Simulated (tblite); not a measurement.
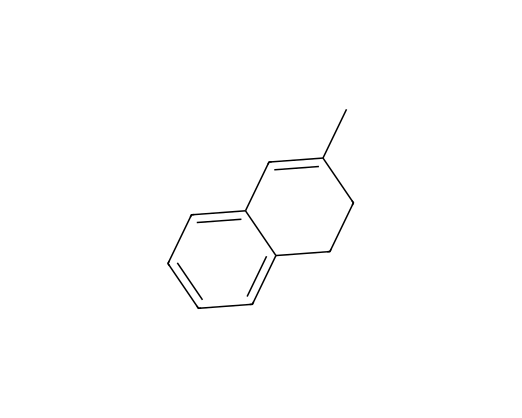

The picture comes from a calculation with tblite.

### Transcribe the drawing into SMILES.

CC1=Cc2ccccc2CC1

### Give the formula, hydrogens included.

C11H12.

### An optimisation with GFN2-xTB gave a structure of which point group?

C1.

Time and hardware: the GFN2-xTB harmonic vibrations run behind this (23 atoms in its input) took 3.4 s (wall time) on 2 threads of Intel Xeon at 2.5 GHz, with a peak memory of 0.18 GiB. The host was shared, so the time is rough.
